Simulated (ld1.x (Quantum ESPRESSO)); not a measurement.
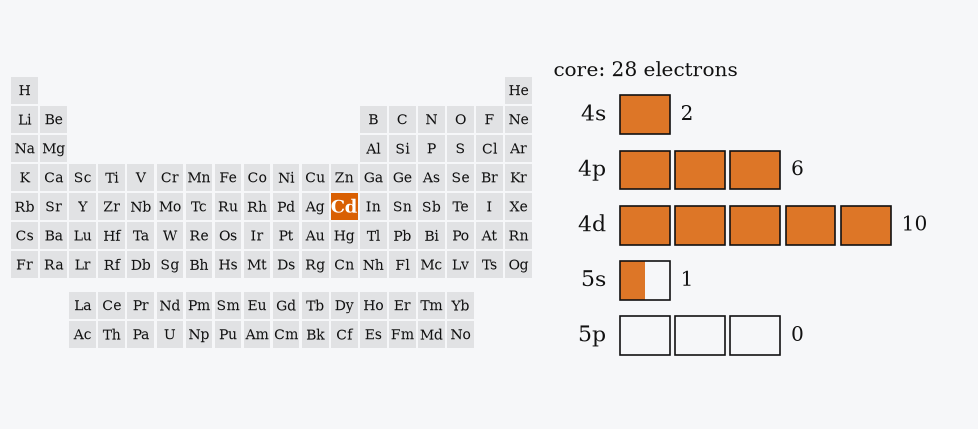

Left, the place of cadmium in the periodic table; right, the valence shells of the reference configuration: a box for each of the 2l + 1 orbitals, shaded by the share of the shell that is filled, with the electron count at the right.

## Pseudopotential generation: Cd (part 1 of 2)

Cadmium (Cd, Z = 48), core [Ar] 3d10, reference valence 4s2 4p6 4d10 5s1 5p0 (an ion of charge +1), valence charge 20. Computed at this level: PAW potential, LDA (PZ), fully relativistic, made with ld1.x (Quantum ESPRESSO) 7.5.

The input:
```
 &input
   title='Cd', zed=48., rel=2, dft='PZ', iswitch=3,
   config='[Kr] 4d10 4f-2 5s1 5p0', rel_dist='average',
   nld=7, rlderiv=3.15, eminld=-10.0, emaxld=5.0, deld=0.04
 /
 &inputp
   pseudotype=3, lpaw=.true., tm=.true., lloc=-1, rcloc=1.15,
   nlcc=.true., new_core_ps=.true., rcore=0.95,
   which_augfun='BESSEL', rmatch_augfun=1.20,
   file_pseudopw='Cd.UPF', file_wfcaegen='ae.wfc', file_wfcncgen='nc.wfc', file_beta='beta', file_chi='chi', file_wfcusgen='us.wfc'
 /
7
4S  1  0   2.00   0.00  1.15  1.55  0.0
5S  2  0   1.00   0.00  1.15  1.55  0.0
4P  2  1   6.00   0.00  1.55  1.75  0.0
5P  3  1   0.00   0.00  1.55  1.75  0.0
4D  3  2  10.00   0.00  1.40  2.90  0.0
4D  3  2   0.00  -1.20  1.40  2.90  0.0
4F  4  3  -2.00   0.45  1.70  1.90  0.0
 &test
   configts(1)='4s2 4p6 4d10 5s1 5p0'
 /
```

Input of the test run:
```
 &input
   title='Cd', zed=48., rel=2, dft='PZ', iswitch=2,
   config='[Kr] 4d10 4f-2 5s1 5p0', rel_dist='average'
 /
 &test
   file_pseudo='Cd.UPF', nconf=8,
   configts(1)='4s2 4p6 4d10 5s1 5p0',
   configts(2)='4s2 4p6 4d10 5s2 5p0',
   configts(3)='4s2 4p6 4d10 5s0 5p0',
   configts(4)='4s2 4p6 4d9 5s0 5p0',
   configts(5)='4s2 4p6 4d9 5s2 5p0',
   configts(6)='4s2 4p5 4d10 5s2 5p0',
   configts(7)='4s2 4p6 4d10 5s1 5p1',
   configts(8)='4s1 4p6 4d10 5s2 5p0'
 /
```

Hardware: 1 CPU thread, shared host.

Run as:
```bash
ld1.x < Cd.in > Cd.out
```

The program's output:
```
     Program LD1 v.7.5

     !!!!!!!!!!!!!!!!!!! WARNING !!!!!!!!!!!!!!!!!!!!!!!
     Message from routine ld1_readin:
     US requires at least two energies per channel 4F
     !!!!!!!!!!!!!!!!!!!!!!!!!!!!!!!!!!!!!!!!!!!!!!!!!!!

     !!!!!!!!!!!!!!!!!!! WARNING !!!!!!!!!!!!!!!!!!!!!!!
     Message from routine ld1_readin:
     US requires at least two energies per channel 4F
     !!!!!!!!!!!!!!!!!!!!!!!!!!!!!!!!!!!!!!!!!!!!!!!!!!!
     --------------------------- All-electron run ----------------------------

     Cd
     dirac relativistic calculation

     atomic number is 48.00
     dft =PZ   lsd =0 sic =0 latt =0  beta=0.20 tr2=1.0E-14
     Exchange-correlation= PZ
                           (   1   1   0   0   0   0   0)
     mesh =1239 r(mesh) =  99.86297 a.u. xmin = -7.00 dx = 0.01250
     1 Ry =  13.60569312 eV, c = 137.03599908

     n l j   nl                  e(Ry)          e(Ha)          e(eV)
     Spin orbit split results
     1 0 0.5 1S 1( 2.00)     -1946.7005      -973.3503    -26486.2102
     2 0 0.5 2S 1( 2.00)      -289.5538      -144.7769     -3939.5801
     2 1 0.5 2P 1( 2.00)      -269.7613      -134.8807     -3670.2898
     2 1 1.5 2P 1( 4.00)      -255.6364      -127.8182     -3478.1104
     3 0 0.5 3S 1( 2.00)       -54.4637       -27.2319      -741.0166
     3 1 0.5 3P 1( 2.00)       -46.5216       -23.2608      -632.9586
     3 1 1.5 3P 1( 4.00)       -43.9991       -21.9996      -598.6384
     4 0 0.5 4S 1( 2.00)        -8.4294        -4.2147      -114.6881
     4 1 0.5 4P 1( 2.00)        -5.8761        -2.9380       -79.9478
     4 1 1.5 4P 1( 4.00)        -5.4426        -2.7213       -74.0500
     3 2 1.5 3D 1( 4.00)       -29.8887       -14.9444      -406.6566
     3 2 2.5 3D 1( 6.00)       -29.3756       -14.6878      -399.6749
     4 2 1.5 4D 1( 4.00)        -1.5560        -0.7780       -21.1699
     4 2 2.5 4D 1( 6.00)        -1.5037        -0.7519       -20.4591
     5 0 0.5 5S 1( 1.00)        -0.9890        -0.4945       -13.4566
     5 1 0.5 5P 1( 0.00)        -0.5781        -0.2891        -7.8655
     5 1 1.5 5P 1( 0.00)        -0.5516        -0.2758        -7.5054
     Averaged results
     1 0     1S 1( 2.00)     -1946.7005      -973.3503    -26486.2102
     2 0     2S 1( 2.00)      -289.5538      -144.7769     -3939.5801
     2 1     2P 1( 6.00)      -260.3447      -130.1724     -3542.1702
     3 0     3S 1( 2.00)       -54.4637       -27.2319      -741.0166
     3 1     3P 1( 6.00)       -44.8399       -22.4200      -610.0784
     4 0     4S 1( 2.00)        -8.4294        -4.2147      -114.6881
     4 1     4P 1( 6.00)        -5.5871        -2.7935       -76.0159
     3 2     3D 1(10.00)       -29.5808       -14.7904      -402.4676
     4 2     4D 1(10.00)        -1.5246        -0.7623       -20.7434
     5 0     5S 1( 1.00)        -0.9890        -0.4945       -13.4566
     5 1     5P 1( 0.00)        -0.5605        -0.2802        -7.6254

     final scf error:  8.3E-15 reached in  26 iterations

     Etot =  -11181.269765 Ry,   -5590.634882 Ha, -152128.925145 eV

     Ekin =   11722.040360 Ry,    5861.020180 Ha,  159486.483911 eV
     Encl =  -27108.317756 Ry,  -13554.158878 Ha, -368827.452466 eV
     Eh   =    4503.695529 Ry,    2251.847764 Ha,   61275.899284 eV
     Exc  =    -298.687898 Ry,    -149.343949 Ha,   -4063.855874 eV

     normalization and overlap integrals

     s(1S/1S) =  1.000000  <r> =   0.0304  <r2> =    0.0013  r(max) =   0.0198
     s(2S/2S) =  1.000000  <r> =   0.1314  <r2> =    0.0204  r(max) =   0.1112
     s(2P/2P) =  1.000000  <r> =   0.1113  <r2> =    0.0152  r(max) =   0.0866
     s(2P/2P) =  1.000000  <r> =   0.1164  <r2> =    0.0165  r(max) =   0.0899
     s(3S/3S) =  1.000000  <r> =   0.3587  <r2> =    0.1473  r(max) =   0.3259
     s(3P/3P) =  1.000000  <r> =   0.3499  <r2> =    0.1424  r(max) =   0.3100
     s(3P/3P) =  1.000000  <r> =   0.3609  <r2> =    0.1513  r(max) =   0.3218
     s(4S/4S) =  1.000000  <r> =   0.8787  <r2> =    0.8758  r(max) =   0.7916
     s(4P/4P) =  1.000000  <r> =   0.9385  <r2> =    1.0101  r(max) =   0.8322
     s(4P/4P) =  1.000000  <r> =   0.9701  <r2> =    1.0799  r(max) =   0.8533
     s(3D/3D) =  1.000000  <r> =   0.3329  <r2> =    0.1320  r(max) =   0.2635
     s(3D/3D) =  1.000000  <r> =   0.3364  <r2> =    0.1347  r(max) =   0.2668
     s(4D/4D) =  1.000000  <r> =   1.2638  <r2> =    1.9341  r(max) =   0.9790
     s(4D/4D) =  1.000000  <r> =   1.2830  <r2> =    1.9955  r(max) =   0.9913
     s(5S/5S) =  1.000000  <r> =   2.6210  <r2> =    7.8084  r(max) =   2.2340
     s(5P/5P) =  1.000000  <r> =   3.2921  <r2> =   12.4285  r(max) =   2.7286
     s(5P/5P) =  1.000000  <r> =   3.4036  <r2> =   13.2700  r(max) =   2.8329

     ------------------------ End of All-electron run ------------------------

     --------------------- Generating PAW atomic setup --------------------

      Generating local potential from pseudized AE potential:
      Matching radius rcloc =   1.1500

      Local pseudo, rcloc= 1.137 Estimated cut-off energy=    19.20 Ry

      Computing core charge for nlcc:

       r > 0.95 : true rho core
      Core charge pseudized with two Bessel functions
      Integrated core pseudo-charge :   2.02

     Fully relativistic calculation: |psi|^2

     Wfc 4S LC norm =  0.99951834 SC norm =  0.00048166 missing  0.00000000
     Speed at rcutus      0.808 a.u.,  v/c =  0.005893,  (v/c)^2 = -0.00003473

     Wfc 5S LC norm =  0.99994289 SC norm =  0.00005558 missing  0.00000153
     Speed at rcutus      0.836 a.u.,  v/c =  0.006097,  (v/c)^2 =  0.00003718

     Wfc 4P LC norm =  0.99957772 SC norm =  0.00042228 missing  0.00000000
     Speed at rcutus      0.539 a.u.,  v/c =  0.003934,  (v/c)^2 = -0.00001548

     Wfc 4P LC norm =  0.99960094 SC norm =  0.00039905 missing  0.00000000
     Speed at rcutus      0.548 a.u.,  v/c =  0.004002,  (v/c)^2 = -0.00001602

     Wfc 5P LC norm =  0.99996497 SC norm =  0.00003480 missing  0.00000022
     Speed at rcutus      0.620 a.u.,  v/c =  0.004522,  (v/c)^2 =  0.00002045

     Wfc 5P LC norm =  0.99996713 SC norm =  0.00002939 missing  0.00000347
     Speed at rcutus      0.564 a.u.,  v/c =  0.004113,  (v/c)^2 =  0.00001692

     Wfc 4D LC norm =  0.99975295 SC norm =  0.00024703 missing  0.00000002
     Speed at rcutus      0.108 a.u.,  v/c =  0.000790,  (v/c)^2 = -0.00000062

     Wfc 4D LC norm =  0.99975930 SC norm =  0.00024052 missing  0.00000017
     Speed at rcutus      0.104 a.u.,  v/c =  0.000757,  (v/c)^2 = -0.00000057
      Wfc-us  4S rcutus= 1.535  Estimated cut-off energy=    23.84 Ry
      Wfc-us  5S rcutus= 1.535  Estimated cut-off energy=    48.54 Ry
      Wfc-us  4P rcutus= 1.740  Estimated cut-off energy=    28.98 Ry
      Wfc-us  4P rcutus= 1.740  Estimated cut-off energy=    28.79 Ry
      Wfc-us  5P rcutus= 1.740  Estimated cut-off energy=    54.44 Ry
      Wfc-us  5P rcutus= 1.740  Estimated cut-off energy=    54.05 Ry
      Wfc-us  4D rcutus= 2.869  Estimated cut-off energy=    14.98 Ry
      Wfc-us  4D rcutus= 2.869  Estimated cut-off energy=    14.95 Ry
      Wfc-us  4D rcutus= 2.869  Estimated cut-off energy=    25.50 Ry
      Wfc-us  4D rcutus= 2.869  Estimated cut-off energy=    25.22 Ry
      Wfc-us  4F rcutus= 1.923  Estimated cut-off energy=    38.95 Ry
      Wfc-us  4F rcutus= 1.923  Estimated cut-off energy=    38.95 Ry

     Required augmentation: BESSEL   radius:    1.200000
     Suggested rho cutoff for augmentation: 105.45 Ry

     Estimated PAW energy = -595.917635 Ryd

     The PAW screened D coefficients
    15.51533    11.10436     0.00000     0.00000     0.00000     0.00000
     0.00000     0.00000     0.00000     0.00000     0.00000     0.00000
    11.10436     6.63968     0.00000     0.00000     0.00000     0.00000
     0.00000     0.00000     0.00000     0.00000     0.00000     0.00000
     0.00000     0.00000    -1.39711     0.00000     3.19461     0.00000
     0.00000     0.00000     0.00000     0.00000     0.00000     0.00000
     0.00000     0.00000     0.00000    -0.59050     0.00000     3.00659
     0.00000     0.00000     0.00000     0.00000     0.00000     0.00000
     0.00000     0.00000     3.19461     0.00000     2.83125     0.00000
     0.00000     0.00000     0.00000     0.00000     0.00000     0.00000
     0.00000     0.00000     0.00000     3.00659     0.00000     2.38551
     0.00000     0.00000     0.00000     0.00000     0.00000     0.00000
     0.00000     0.00000     0.00000     0.00000     0.00000     0.00000
    -1.48071     0.00000    -0.43348     0.00000     0.00000     0.00000
     0.00000     0.00000     0.00000     0.00000     0.00000     0.00000
     0.00000    -1.42348     0.00000    -0.48235     0.00000     0.00000
     0.00000     0.00000     0.00000     0.00000     0.00000     0.00000
    -0.43348     0.00000    -0.25164     0.00000     0.00000     0.00000
     0.00000     0.00000     0.00000     0.00000     0.00000     0.00000
     0.00000    -0.48235     0.00000    -0.25403     0.00000     0.00000
     0.00000     0.00000     0.00000     0.00000     0.00000     0.00000
     0.00000     0.00000     0.00000     0.00000    -0.03659     0.00000
     0.00000     0.00000     0.00000     0.00000     0.00000     0.00000
     0.00000     0.00000     0.00000     0.00000     0.00000    -0.03633

     The PAW descreened D coefficients (US)
    12.55859     3.59845     0.00000     0.00000     0.00000     0.00000
     0.00000     0.00000     0.00000     0.00000     0.00000     0.00000
     3.59845     1.18085     0.00000     0.00000     0.00000     0.00000
     0.00000     0.00000     0.00000     0.00000     0.00000     0.00000
     0.00000     0.00000    14.24461     0.00000    -2.17584     0.00000
     0.00000     0.00000     0.00000     0.00000     0.00000     0.00000
     0.00000     0.00000     0.00000    13.10159     0.00000    -1.84575
     0.00000     0.00000     0.00000     0.00000     0.00000     0.00000
     0.00000     0.00000    -2.17584     0.00000    -4.75973     0.00000
     0.00000     0.00000     0.00000     0.00000     0.00000     0.00000
     0.00000     0.00000     0.00000    -1.84575     0.00000    -3.85656
     0.00000     0.00000     0.00000     0.00000     0.00000     0.00000
     0.00000     0.00000     0.00000     0.00000     0.00000     0.00000
    28.92242     0.00000     6.19147     0.00000     0.00000     0.00000
     0.00000     0.00000     0.00000     0.00000     0.00000     0.00000
     0.00000    28.58610     0.00000     8.18579     0.00000     0.00000
     0.00000     0.00000     0.00000     0.00000     0.00000     0.00000
     6.19147     0.00000   -14.22572     0.00000     0.00000     0.00000
     0.00000     0.00000     0.00000     0.00000     0.00000     0.00000
     0.00000     8.18579     0.00000    -6.74041     0.00000     0.00000
     0.00000     0.00000     0.00000     0.00000     0.00000     0.00000
     0.00000     0.00000     0.00000     0.00000     0.77068     0.00000
     0.00000     0.00000     0.00000     0.00000     0.00000     0.00000
     0.00000     0.00000     0.00000     0.00000     0.00000     0.76310

     ------------------- End of pseudopotential generation -------------------
```

(Continued in part 2.) Outcome of the run: generated.

The run behind this needed 1.5 s (wall time) on one thread (processor not recorded).
